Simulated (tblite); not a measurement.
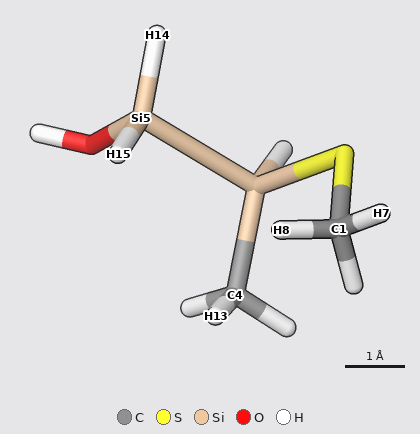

*The input geometry (stick view, seen at a tilt; atoms are numbered from 1 in the order of the input).*

## Run report: C2H10OSSi2 (charge +1), frequency calculation

System: C2H10OSSi2, charge +1, multiplicity 2.
Method: GFN2-xTB harmonic vibrations, gas phase (tblite 0.8.0).

It belongs to a series of runs on one base structure; here: electron removed.

### Input
```
{"job": {"kind": "ir", "xc": "GFN2-xTB", "basis": "xTB"}, "charge": 1, "multiplicity": 2}
C      2.609659     0.060351    -0.115886
S      1.544180    -0.541217    -1.458204
Si    -0.381334    -0.814375    -0.518660
C     -0.268664    -1.160116     1.339956
Si    -1.456621     1.358087    -0.852667
O     -2.821341     0.828564    -0.209600
H      3.582746     0.250837    -0.557622
H      2.209999     0.983388     0.291413
H      2.695579    -0.699499     0.653509
H     -1.027963    -1.802896    -1.372420
H     -1.260801    -1.277283     1.768420
H      0.280186    -2.082009     1.530242
H      0.230578    -0.358586     1.883230
H     -1.520409     1.670210    -2.271377
H     -0.756565     2.330372    -0.016270
H     -3.666826     1.263116    -0.105478
```

The first line tells a small driver script what to run in tblite; the rest is the geometry in Å.

Run on 1 CPU thread, shared host.

Command:
```bash
OMP_NUM_THREADS=1 python <driver script> task.json out
```

### Output
```
mode    cm-1     km/mol
  1      32.5      0.62
  2      44.4      1.01
  3      77.7      5.68
  4     106.9      0.22
  5     113.5      0.66
  6     118.4      3.41
  7     143.0      1.59
  8     151.1      3.04
  9     217.7      0.72
 10     287.5     20.87
 11     304.4    130.31
 12     366.0     13.05
 13     444.4      2.64
 14     499.5     75.07
 15     540.7     51.92
 16     569.9     26.36
 17     639.2    341.09
 18     699.2    258.01
 19     723.0      3.83
 20     740.1    166.82
 21     754.4     68.24
 22     789.6     33.76
 23     807.2     89.86
 24     921.2      0.48
 25     950.3      0.60
 26     975.0    208.30
 27    1316.0      1.13
 28    1338.0     26.28
 29    1413.0      7.99
 30    1419.7      0.85
 31    1429.3      8.74
 32    1436.3     18.62
 33    2262.6     98.67
 34    2294.5    131.13
 35    2330.1    130.77
 36    3005.7     15.59
 37    3007.2      3.38
 38    3037.8      5.10
 39    3039.4      6.26
 40    3051.6      1.62
 41    3061.4      6.95
 42    3593.1    102.51
```

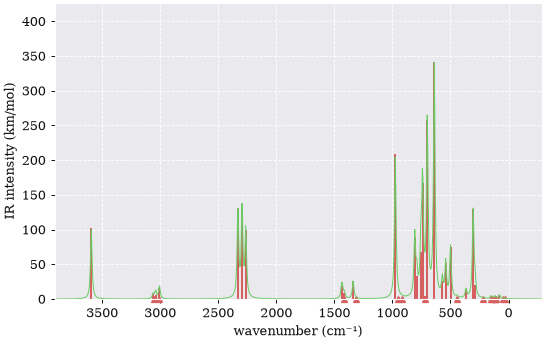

*Harmonic infrared spectrum, unscaled: sticks (degenerate modes added up, dark ones marked on the axis) with a Lorentzian envelope of 16 cm⁻¹ full width, scaled to the tallest stick.*

42 modes from 32 to 3593 cm⁻¹, none imaginary. The strongest line is at 639 cm⁻¹ (341 km/mol).

### Summary

```tsv
quantity	value
outcome	converged
total energy	−537.9992 eV
zero-point energy	70.1240 kcal/mol
wall time	0.66 s
peak memory	0.18 GiB
```

Hardware used: one thread of Arm Neoverse V1. The machine was shared with other jobs.
